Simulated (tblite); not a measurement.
CH7ClF2O4Si4: geometry relaxation

- system: CH7ClF2O4Si4, SMILES C[Si@]1(F)O[SiH2]O[Si@H](Cl)O[Si@H](F)O1
- method: GFN2-xTB geometry optimisation, gas phase (tblite 0.8.0)

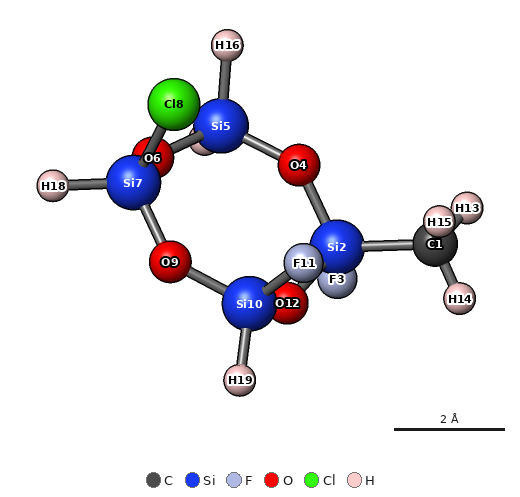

Figure 1. The structure as given in the input (ball-and-stick view, seen at a tilt; atoms are numbered from 1 in the order of the input).

Input file:
```
{"job": {"xc": "GFN2-xTB", "basis": "xTB", "kind": "relax"}, "charge": 0, "multiplicity": 1}
C      2.954300    -0.248300     0.671800
Si     1.519100     0.237600    -0.423400
F      2.151200     0.918400    -1.720800
O      0.530000     1.349400     0.292500
Si    -0.815100     2.229300    -0.029300
O     -2.104300     1.256900    -0.373100
Si    -2.817000    -0.134500     0.110400
Cl    -2.912200    -0.134500     2.156800
O     -1.980000    -1.472900    -0.356800
Si    -0.477100    -2.107500    -0.293100
F     -0.090900    -2.399400     1.225500
O      0.636300    -1.069700    -0.919300
H      3.536500     0.631500     0.957500
H      3.611100    -0.955200     0.162700
H      2.592500    -0.706800     1.598800
H     -1.141500     3.077600     1.145400
H     -0.557300     3.117300    -1.192700
H     -4.203900    -0.205800    -0.405400
H     -0.441500    -3.374300    -1.048900
```

The first line tells a small driver script what to run in tblite; the rest is the geometry in Å.

Hardware: 1 CPU thread, shared host.

Launched with:
```bash
OMP_NUM_THREADS=1 python <driver script> task.json out
```

What the program printed:
```
step      E/eV     max force
  0   -1184.66077    1.133
  1   -1184.75370    0.692
  2   -1184.84137    0.549
  3   -1184.87817    0.510
  4   -1184.91524    0.506
  5   -1184.93278    0.384
  6   -1184.96280    0.426
  7   -1184.99255    0.503
  8   -1185.01052    0.286
  9   -1185.01807    0.179
 10   -1185.02317    0.163
 11   -1185.02811    0.246
 12   -1185.03315    0.214
 13   -1185.03677    0.149
 14   -1185.03963    0.138
 15   -1185.04277    0.166
 16   -1185.04637    0.202
 17   -1185.04966    0.152
 18   -1185.05234    0.109
 19   -1185.05477    0.118
 20   -1185.05747    0.158
 21   -1185.06065    0.175
 22   -1185.06404    0.151
 23   -1185.06734    0.133
 24   -1185.07036    0.133
 25   -1185.07309    0.108
 26   -1185.07601    0.127
 27   -1185.08002    0.145
 28   -1185.08535    0.199
 29   -1185.09056    0.184
 30   -1185.09378    0.098
 31   -1185.09514    0.088
 32   -1185.09608    0.095
 33   -1185.09747    0.127
 34   -1185.09917    0.111
 35   -1185.10073    0.096
 36   -1185.10183    0.088
 37   -1185.10267    0.084
 38   -1185.10344    0.093
 39   -1185.10413    0.067
 40   -1185.10464    0.044
 41   -1185.10491    0.044
 42   -1185.10517    0.034
 43   -1185.10517    0.034
 44   -1185.10530    0.027
 45   -1185.10554    0.034
 46   -1185.10565    0.038
 47   -1185.10588    0.027
 48   -1185.10601    0.026
 49   -1185.10611    0.026
 50   -1185.10619    0.023
 51   -1185.10629    0.022
 52   -1185.10637    0.017
 53   -1185.10643    0.016
 54   -1185.10647    0.019
 55   -1185.10652    0.019
 56   -1185.10660    0.023
 57   -1185.10670    0.027
 58   -1185.10677    0.022
 59   -1185.10682    0.014
 60   -1185.10686    0.013
 61   -1185.10690    0.024
 62   -1185.10696    0.028
 63   -1185.10702    0.020
 64   -1185.10707    0.016
 65   -1185.10711    0.014
 66   -1185.10714    0.021
 67   -1185.10719    0.020
 68   -1185.10723    0.018
 69   -1185.10728    0.020
 70   -1185.10734    0.019
 71   -1185.10738    0.023
 72   -1185.10742    0.015
 73   -1185.10745    0.011
 74   -1185.10749    0.020
 75   -1185.10753    0.028
 76   -1185.10758    0.028
 77   -1185.10763    0.019
 78   -1185.10769    0.020
 79   -1185.10775    0.020
 80   -1185.10781    0.027
 81   -1185.10786    0.023
 82   -1185.10793    0.020
 83   -1185.10802    0.026
 84   -1185.10811    0.027
 85   -1185.10819    0.023
 86   -1185.10824    0.017
 87   -1185.10830    0.024
 88   -1185.10836    0.032
 89   -1185.10843    0.024
 90   -1185.10847    0.013
 91   -1185.10850    0.015
 92   -1185.10855    0.024
 93   -1185.10861    0.033
 94   -1185.10867    0.026
 95   -1185.10870    0.010
 96   -1185.10872    0.010
 97   -1185.10874    0.015
 98   -1185.10877    0.020
 99   -1185.10880    0.016
100   -1185.10882    0.010
101   -1185.10883    0.006
102   -1185.10884    0.009
103   -1185.10885    0.010
104   -1185.10886    0.007
105   -1185.10886    0.005
106   -1185.10887    0.007
107   -1185.10888    0.008
108   -1185.10889    0.007
109   -1185.10889    0.006
110   -1185.10890    0.008
111   -1185.10891    0.012
112   -1185.10893    0.012
113   -1185.10894    0.008
114   -1185.10895    0.006
115   -1185.10895    0.008
116   -1185.10896    0.011
117   -1185.10897    0.009
118   -1185.10898    0.006
119   -1185.10898    0.006
120   -1185.10899    0.006
121   -1185.10899    0.010
122   -1185.10900    0.009
123   -1185.10901    0.005
124   -1185.10901    0.006
125   -1185.10902    0.005
126   -1185.10903    0.010
127   -1185.10904    0.011
128   -1185.10905    0.009
129   -1185.10907    0.007
130   -1185.10908    0.008
131   -1185.10909    0.012
132   -1185.10912    0.016
133   -1185.10916    0.015
134   -1185.10920    0.011
135   -1185.10922    0.019
136   -1185.10924    0.011
137   -1185.10925    0.009
138   -1185.10928    0.008
139   -1185.10930    0.005
140   -1185.10932    0.006
141   -1185.10933    0.007
142   -1185.10934    0.007
143   -1185.10935    0.005
144   -1185.10935    0.004
```

Trajectory as extended XYZ (Å, eV, eV/Å), 12 frames, from step=0 to step=144:
```
19
Properties=species:S:1:pos:R:3:forces:R:3 step=0 energy=-1184.66077
C     2.9543   -0.2483    0.6718    0.0010   0.0020   0.5570
Si    1.5191    0.2376   -0.4234   -1.0240  -0.0960   0.4760
F     2.1512    0.9184   -1.7208   -0.2010   0.0260  -0.3910
O     0.5300    1.3494    0.2925    0.1050  -0.3530  -0.5890
Si   -0.8151    2.2293   -0.0293    0.0360   0.4610  -0.1280
O    -2.1043    1.2569   -0.3731    0.1660  -0.3950   0.3290
Si   -2.8170   -0.1345    0.1104   -0.1050   0.1130   0.5720
Cl   -2.9122   -0.1345    2.1568    0.0650  -0.0150  -0.8490
O    -1.9800   -1.4729   -0.3568    0.3090   0.3680   0.2420
Si   -0.4771   -2.1075   -0.2931    0.1100   0.2560  -1.0940
F    -0.0909   -2.3994    1.2255   -0.0010   0.0610   0.1060
O     0.6363   -1.0697   -0.9193   -0.2300   0.0390   0.6590
H     3.5365    0.6315    0.9575   -0.0570  -0.2380  -0.1130
H     3.6111   -0.9552    0.1627   -0.1350   0.1580   0.1450
H     2.5925   -0.7068    1.5988    0.2180   0.0200  -0.2500
H    -1.1415    3.0776    1.1454    0.2020  -0.6010  -0.2120
H    -0.5573    3.1173   -1.1927   -0.2250  -0.5690   0.2220
H    -4.2039   -0.2058   -0.4054    0.8460   0.0020  -0.0160
H    -0.4415   -3.3743   -1.0489   -0.0790   0.7610   0.3340
19
Properties=species:S:1:pos:R:3:forces:R:3 step=13 energy=-1185.03677
C     2.9261   -0.2296    0.7173    0.0200   0.0120   0.0280
Si    1.4850    0.2489   -0.3944    0.1060   0.0170   0.0390
F     1.9999    0.8358   -1.8020   -0.0350  -0.0350   0.0230
O     0.5509    1.3941    0.2550   -0.0120  -0.0660  -0.1330
Si   -0.8080    2.2391   -0.0523    0.0360  -0.0310   0.0420
O    -2.0786    1.2536   -0.3069    0.0580   0.0090   0.0460
Si   -2.7790   -0.1134    0.1867   -0.0040   0.0310  -0.0840
Cl   -2.9123   -0.1425    2.1558   -0.0510  -0.0010   0.0680
O    -1.9385   -1.4068   -0.3133   -0.0170  -0.0300   0.0230
Si   -0.4746   -2.0627   -0.3149    0.0400   0.0080   0.0040
F    -0.1104   -2.3727    1.2141    0.0170  -0.0640   0.0230
O     0.6528   -1.0626   -0.8644    0.0140   0.0710   0.0480
H     3.5337    0.6259    0.9933   -0.0100   0.0290  -0.0610
H     3.5601   -0.9311    0.1810    0.0120   0.0400   0.0220
H     2.6185   -0.7141    1.6390   -0.1050  -0.0010  -0.0410
H    -1.0421    2.9161    1.2131    0.0630   0.0550  -0.0080
H    -0.6802    2.9837   -1.2940   -0.0550  -0.0390   0.0450
H    -4.0215   -0.2035   -0.5374   -0.0560   0.0050  -0.0410
H    -0.4916   -3.2488   -1.1174   -0.0200  -0.0090  -0.0440
19
Properties=species:S:1:pos:R:3:forces:R:3 step=26 energy=-1185.07601
C     2.9344   -0.1912    0.7171    0.0560  -0.0060   0.0850
Si    1.5285    0.2523   -0.4447    0.0200  -0.0830   0.0040
F     1.9968    0.7622   -1.8943    0.0290  -0.0170  -0.0010
O     0.5947    1.4134    0.1617    0.0850   0.0400  -0.0030
Si   -0.7843    2.2468   -0.0274    0.0030  -0.0200  -0.0340
O    -2.0513    1.2446   -0.1874   -0.0550   0.0070   0.0470
Si   -2.8067   -0.1239    0.2019    0.0080  -0.0320   0.0410
Cl   -3.0758   -0.1606    2.1653   -0.0490  -0.0300  -0.0630
O    -1.9440   -1.4243   -0.2448    0.0820   0.0600   0.0770
Si   -0.4744   -2.0745   -0.2988   -0.0390  -0.0680  -0.0350
F    -0.0892   -2.5161    1.1938   -0.0250   0.0320  -0.0530
O     0.6696   -1.0728   -0.8041   -0.0670  -0.0350  -0.0130
H     3.5203    0.6669    1.0204    0.0170   0.1190  -0.0250
H     3.6128   -0.9041    0.2605   -0.0180   0.0010  -0.1030
H     2.5513   -0.6567    1.6184   -0.0560  -0.0290   0.0800
H    -0.8698    2.9677    1.2307   -0.0390   0.0110   0.0210
H    -0.7985    2.9551   -1.2914    0.0190   0.0760  -0.0440
H    -3.9947   -0.1856   -0.6207    0.0340   0.0080   0.0380
H    -0.5294   -3.1901   -1.1977   -0.0030  -0.0330  -0.0210
19
Properties=species:S:1:pos:R:3:forces:R:3 step=39 energy=-1185.10413
C     2.9296   -0.1443    0.7383    0.0050   0.0050  -0.0020
Si    1.5445    0.2156   -0.4791    0.0440   0.0270   0.0040
F     2.0669    0.6116   -1.9472    0.0030  -0.0090   0.0170
O     0.6488    1.4577    0.0178   -0.0260  -0.0220  -0.0030
Si   -0.7528    2.2742   -0.0233   -0.0340  -0.0580   0.0000
O    -2.0259    1.2636   -0.0100   -0.0030  -0.0190   0.0070
Si   -2.8119   -0.1181    0.2498   -0.0230   0.0320  -0.0170
Cl   -3.3185   -0.2297    2.1597    0.0200  -0.0010  -0.0030
O    -1.9089   -1.4089   -0.1288   -0.0390   0.0240  -0.0010
Si   -0.4829   -2.1198   -0.3147   -0.0170   0.0150   0.0260
F    -0.0638   -2.6709    1.1283    0.0130  -0.0150   0.0110
O     0.6658   -1.1077   -0.7832    0.0120   0.0150  -0.0220
H     3.4717    0.7554    1.0108   -0.0040  -0.0020   0.0010
H     3.6397   -0.8421    0.3044   -0.0020   0.0120   0.0030
H     2.5438   -0.5945    1.6485    0.0170   0.0130   0.0050
H    -0.7569    3.0089    1.2328    0.0090  -0.0070  -0.0170
H    -0.8729    2.9791   -1.2888   -0.0040   0.0120   0.0090
H    -3.9317   -0.1551   -0.6683    0.0560   0.0120   0.0080
H    -0.5943   -3.1657   -1.2886   -0.0270  -0.0340  -0.0260
19
Properties=species:S:1:pos:R:3:forces:R:3 step=52 energy=-1185.10637
C     2.9351   -0.1353    0.7421   -0.0050   0.0010   0.0010
Si    1.5508    0.2086   -0.4806   -0.0150  -0.0070  -0.0050
F     2.0819    0.5976   -1.9467    0.0060  -0.0030   0.0020
O     0.6429    1.4463    0.0032   -0.0060  -0.0020  -0.0020
Si   -0.7557    2.2665   -0.0246    0.0050   0.0120   0.0040
O    -2.0322    1.2648    0.0072    0.0040   0.0090  -0.0050
Si   -2.8186   -0.1169    0.2554    0.0120  -0.0010  -0.0080
Cl   -3.3283   -0.2357    2.1625   -0.0050  -0.0010   0.0090
O    -1.9125   -1.4068   -0.1174    0.0120   0.0000  -0.0040
Si   -0.4890   -2.1204   -0.3170    0.0010  -0.0040  -0.0030
F    -0.0591   -2.6877    1.1174   -0.0030   0.0040  -0.0110
O     0.6656   -1.1121   -0.7849    0.0000  -0.0110   0.0060
H     3.4707    0.7694    1.0104    0.0000   0.0070  -0.0100
H     3.6497   -0.8307    0.3126    0.0080   0.0040   0.0050
H     2.5526   -0.5807    1.6556    0.0060  -0.0020   0.0100
H    -0.7394    3.0062    1.2280    0.0000  -0.0060   0.0020
H    -0.8873    2.9824   -1.2834    0.0000  -0.0120   0.0040
H    -3.9159   -0.1435   -0.6855   -0.0150  -0.0020  -0.0010
H    -0.6211   -3.1628   -1.2960   -0.0060   0.0130   0.0060
19
Properties=species:S:1:pos:R:3:forces:R:3 step=65 energy=-1185.10711
C     2.9395   -0.1279    0.7459   -0.0030   0.0030  -0.0060
Si    1.5512    0.1966   -0.4780    0.0010   0.0050  -0.0010
F     2.0923    0.5892   -1.9396   -0.0040  -0.0060  -0.0050
O     0.6371    1.4316    0.0014   -0.0090  -0.0040  -0.0030
Si   -0.7548    2.2624   -0.0229   -0.0040   0.0030   0.0000
O    -2.0416    1.2731    0.0038    0.0040  -0.0070  -0.0010
Si   -2.8209   -0.1123    0.2535   -0.0080   0.0020   0.0110
Cl   -3.3254   -0.2349    2.1630    0.0020  -0.0010  -0.0060
O    -1.9090   -1.3964   -0.1231   -0.0080   0.0020   0.0000
Si   -0.4929   -2.1234   -0.3225   -0.0020   0.0050  -0.0010
F    -0.0658   -2.6931    1.1112   -0.0070  -0.0090  -0.0010
O     0.6732   -1.1272   -0.7881    0.0060   0.0010   0.0040
H     3.4657    0.7873    0.9984    0.0020  -0.0080   0.0020
H     3.6600   -0.8191    0.3190    0.0040   0.0060   0.0120
H     2.5687   -0.5671    1.6675    0.0040   0.0070  -0.0070
H    -0.7337    2.9954    1.2332    0.0020   0.0010   0.0040
H    -0.8859    2.9790   -1.2805    0.0080   0.0020  -0.0020
H    -3.9254   -0.1438   -0.6800    0.0050   0.0000   0.0030
H    -0.6421   -3.1602   -1.3039    0.0060  -0.0020  -0.0030
19
Properties=species:S:1:pos:R:3:forces:R:3 step=78 energy=-1185.10769
C     2.9471   -0.1128    0.7471    0.0010  -0.0010   0.0040
Si    1.5558    0.1871   -0.4788   -0.0130   0.0030  -0.0080
F     2.0879    0.5715   -1.9456    0.0040  -0.0020  -0.0100
O     0.6314    1.4164   -0.0067    0.0020   0.0140   0.0140
Si   -0.7531    2.2583   -0.0209   -0.0110   0.0030  -0.0020
O    -2.0485    1.2792    0.0011    0.0090  -0.0130   0.0020
Si   -2.8237   -0.1083    0.2555    0.0040  -0.0050  -0.0080
Cl   -3.3205   -0.2360    2.1661    0.0060   0.0010   0.0030
O    -1.9115   -1.3899   -0.1308    0.0060   0.0090  -0.0040
Si   -0.5004   -2.1280   -0.3284   -0.0090  -0.0050   0.0040
F    -0.0942   -2.7186    1.1032   -0.0020  -0.0030  -0.0040
O     0.6842   -1.1440   -0.7727   -0.0050  -0.0110   0.0070
H     3.4659    0.8088    0.9899    0.0020   0.0070   0.0020
H     3.6751   -0.8039    0.3341    0.0030  -0.0050  -0.0070
H     2.5760   -0.5421    1.6727    0.0020  -0.0010   0.0140
H    -0.7279    2.9854    1.2391    0.0040  -0.0040  -0.0010
H    -0.8706    2.9825   -1.2753   -0.0080   0.0050  -0.0040
H    -3.9347   -0.1418   -0.6699    0.0040   0.0040  -0.0030
H    -0.6482   -3.1546   -1.3214   -0.0020   0.0060   0.0020
19
Properties=species:S:1:pos:R:3:forces:R:3 step=91 energy=-1185.10850
C     2.9576   -0.0857    0.7522   -0.0010  -0.0020  -0.0030
Si    1.5564    0.1757   -0.4720    0.0010   0.0000  -0.0010
F     2.0674    0.5321   -1.9537    0.0100  -0.0020   0.0010
O     0.6345    1.4122   -0.0151    0.0010   0.0020  -0.0010
Si   -0.7480    2.2569   -0.0200    0.0020   0.0080   0.0000
O    -2.0422    1.2782   -0.0065   -0.0060   0.0060   0.0010
Si   -2.8209   -0.1057    0.2526   -0.0070   0.0000   0.0060
Cl   -3.2926   -0.2377    2.1693    0.0000   0.0000   0.0020
O    -1.9167   -1.3855   -0.1527   -0.0040  -0.0070  -0.0010
Si   -0.5147   -2.1435   -0.3347    0.0010  -0.0100  -0.0020
F    -0.1516   -2.7783    1.0887    0.0030  -0.0020   0.0050
O     0.6980   -1.1715   -0.7239   -0.0060   0.0040   0.0040
H     3.4673    0.8473    0.9715    0.0010  -0.0080   0.0020
H     3.6906   -0.7787    0.3511    0.0010   0.0010  -0.0010
H     2.5943   -0.4978    1.6891    0.0120   0.0060   0.0020
H    -0.7150    2.9694    1.2477   -0.0040   0.0100   0.0040
H    -0.8709    2.9922   -1.2672    0.0010   0.0060  -0.0040
H    -3.9397   -0.1287   -0.6627   -0.0060  -0.0010  -0.0030
H    -0.6636   -3.1417   -1.3553    0.0020  -0.0100  -0.0110
19
Properties=species:S:1:pos:R:3:forces:R:3 step=104 energy=-1185.10886
C     2.9649   -0.0733    0.7544    0.0020  -0.0010   0.0010
Si    1.5550    0.1703   -0.4638    0.0020   0.0040   0.0020
F     2.0667    0.5062   -1.9503    0.0020   0.0010   0.0000
O     0.6345    1.4141   -0.0234   -0.0020   0.0000   0.0010
Si   -0.7476    2.2601   -0.0197    0.0000   0.0000  -0.0010
O    -2.0408    1.2791   -0.0079    0.0010  -0.0010  -0.0020
Si   -2.8197   -0.1055    0.2508   -0.0030   0.0030   0.0050
Cl   -3.2790   -0.2396    2.1708   -0.0010  -0.0010  -0.0020
O    -1.9239   -1.3886   -0.1642   -0.0030   0.0020   0.0020
Si   -0.5245   -2.1542   -0.3394   -0.0020   0.0010  -0.0010
F    -0.1812   -2.8126    1.0781    0.0000   0.0000   0.0030
O     0.6968   -1.1803   -0.6944    0.0040   0.0020   0.0010
H     3.4733    0.8637    0.9581    0.0020   0.0000  -0.0010
H     3.6974   -0.7679    0.3552   -0.0010  -0.0030  -0.0030
H     2.6133   -0.4745    1.7002    0.0000   0.0000   0.0020
H    -0.7148    2.9711    1.2496   -0.0010  -0.0020  -0.0030
H    -0.8702    3.0029   -1.2630   -0.0010  -0.0040   0.0010
H    -3.9446   -0.1234   -0.6576    0.0000   0.0000   0.0010
H    -0.6654   -3.1384   -1.3753    0.0000   0.0000  -0.0040
19
Properties=species:S:1:pos:R:3:forces:R:3 step=117 energy=-1185.10897
C     2.9712   -0.0709    0.7553    0.0000   0.0010   0.0000
Si    1.5573    0.1714   -0.4583   -0.0020   0.0010  -0.0020
F     2.0694    0.5022   -1.9459   -0.0020   0.0010  -0.0020
O     0.6349    1.4157   -0.0234   -0.0010   0.0000   0.0040
Si   -0.7495    2.2584   -0.0221   -0.0010  -0.0010   0.0020
O    -2.0421    1.2769   -0.0098    0.0020   0.0030   0.0020
Si   -2.8228   -0.1060    0.2524    0.0040   0.0030  -0.0080
Cl   -3.2794   -0.2416    2.1722   -0.0020   0.0000   0.0090
O    -1.9267   -1.3878   -0.1656   -0.0020  -0.0010  -0.0020
Si   -0.5271   -2.1533   -0.3407   -0.0010   0.0000   0.0000
F    -0.1935   -2.8219    1.0744    0.0030   0.0000  -0.0030
O     0.6989   -1.1802   -0.6816    0.0010  -0.0020   0.0010
H     3.4854    0.8646    0.9511    0.0010   0.0020  -0.0010
H     3.6980   -0.7708    0.3547   -0.0010  -0.0030   0.0020
H     2.6231   -0.4656    1.7050    0.0020  -0.0010   0.0020
H    -0.7193    2.9701    1.2468    0.0000   0.0010  -0.0030
H    -0.8726    2.9987   -1.2668    0.0010  -0.0030   0.0000
H    -3.9495   -0.1220   -0.6536   -0.0020  -0.0020  -0.0020
H    -0.6654   -3.1287   -1.3855    0.0010   0.0000   0.0000
19
Properties=species:S:1:pos:R:3:forces:R:3 step=130 energy=-1185.10908
C     2.9806   -0.0629    0.7569   -0.0010   0.0030  -0.0010
Si    1.5583    0.1694   -0.4492   -0.0020   0.0020   0.0020
F     2.0579    0.4935   -1.9428    0.0010   0.0020   0.0020
O     0.6351    1.4130   -0.0141   -0.0010   0.0020   0.0040
Si   -0.7490    2.2559   -0.0223   -0.0010   0.0050  -0.0030
O    -2.0433    1.2769   -0.0095   -0.0030   0.0020   0.0020
Si   -2.8252   -0.1053    0.2525    0.0010  -0.0020   0.0050
Cl   -3.2738   -0.2417    2.1750    0.0010  -0.0020  -0.0060
O    -1.9306   -1.3856   -0.1733   -0.0010  -0.0060   0.0020
Si   -0.5335   -2.1560   -0.3462    0.0030  -0.0010   0.0010
F    -0.2150   -2.8478    1.0610   -0.0020  -0.0040   0.0030
O     0.7025   -1.1857   -0.6563    0.0040  -0.0030  -0.0060
H     3.5021    0.8724    0.9340   -0.0010   0.0020  -0.0030
H     3.7001   -0.7734    0.3617   -0.0040  -0.0020   0.0050
H     2.6375   -0.4396    1.7159    0.0030  -0.0020  -0.0040
H    -0.7216    2.9762    1.2417   -0.0010  -0.0010   0.0010
H    -0.8691    2.9886   -1.2715    0.0030   0.0020  -0.0040
H    -3.9558   -0.1225   -0.6489    0.0040   0.0040   0.0020
H    -0.6667   -3.1160   -1.4060   -0.0020   0.0010   0.0000
19
Properties=species:S:1:pos:R:3:forces:R:3 step=144 energy=-1185.10935
C     2.9961   -0.0521    0.7586   -0.0010  -0.0010  -0.0020
Si    1.5544    0.1677   -0.4260   -0.0020   0.0020  -0.0010
F     2.0328    0.4976   -1.9257    0.0000  -0.0020   0.0000
O     0.6295    1.4050    0.0233   -0.0010   0.0020   0.0000
Si   -0.7502    2.2544   -0.0261   -0.0020  -0.0010   0.0000
O    -2.0466    1.2783   -0.0051   -0.0010   0.0000   0.0000
Si   -2.8256   -0.1059    0.2563    0.0000   0.0010  -0.0020
Cl   -3.2679   -0.2480    2.1793    0.0020  -0.0020   0.0010
O    -1.9338   -1.3851   -0.1785    0.0010   0.0030   0.0030
Si   -0.5409   -2.1623   -0.3562    0.0000   0.0020  -0.0020
F    -0.2488   -2.8981    1.0340    0.0030   0.0010  -0.0010
O     0.7086   -1.1953   -0.6199    0.0020  -0.0010   0.0030
H     3.5400    0.8781    0.8882    0.0000   0.0000   0.0000
H     3.6914   -0.7923    0.3752    0.0010  -0.0020   0.0020
H     2.6673   -0.3855    1.7381    0.0000   0.0000   0.0000
H    -0.7351    3.0016    1.2220   -0.0010  -0.0010   0.0000
H    -0.8514    2.9597   -1.2929    0.0000   0.0010  -0.0010
H    -3.9596   -0.1190   -0.6408    0.0000   0.0020   0.0000
H    -0.6699   -3.0896   -1.4454   -0.0010  -0.0020   0.0000
```

Results in brief:

| quantity | value |
| --- | --- |
| outcome | converged |
| total energy | −1185.1093 eV |
| wall time | 2.9 s |
| peak memory | 0.22 GiB |

Hardware: one thread of Intel Xeon Platinum 8488C. The machine was shared with other jobs.
